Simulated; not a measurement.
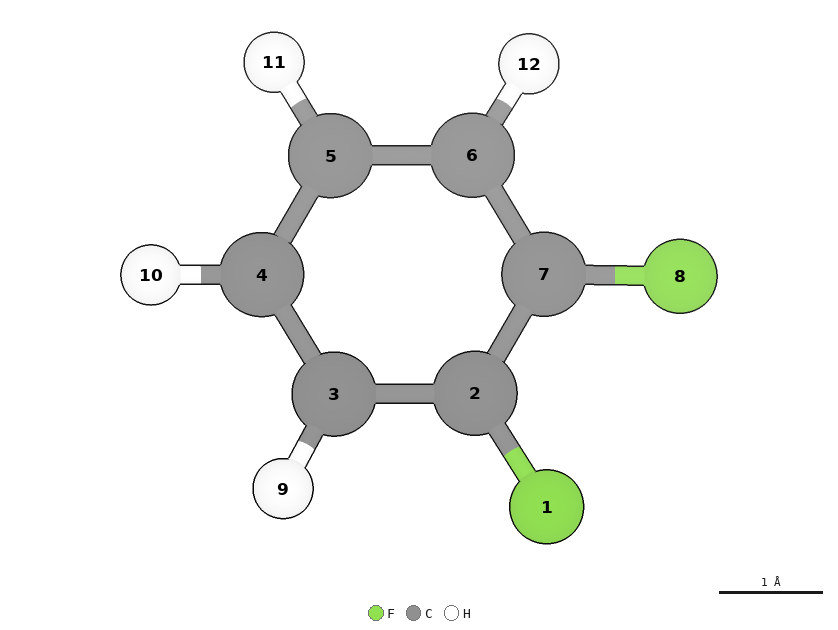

(Drawn from a calculation with the program.)

The view is orthographic, and the bar gives the scale. Charge +1, doublet. Geometry: the geometry of the neutral molecule.

Write Cartesian coordinates in Å in the frame of the picture: x to the right, y up, z towards the viewer, origin at the mean of the atomic positions.

```xyz
12
C6H4F2
F    1.37  -2.25   0.49
C    0.67  -1.14   0.25
C   -0.71  -1.15   0.35
C   -1.42   0.02   0.09
C   -0.74   1.18  -0.26
C    0.64   1.19  -0.35
C    1.34   0.02  -0.10
F    2.67   0.00  -0.18
H   -1.21  -2.07   0.62
H   -2.50   0.02   0.16
H   -1.30   2.09  -0.45
H    1.19   2.08  -0.62
```

Cost: the PBE-D4/def2-TZVPP run behind this (12 atoms in its input) took 3.8 s (wall time) on one NVIDIA H100 GPU, with 2 threads of AMD EPYC 7R13. The host and GPU were shared, and the program was a development build.
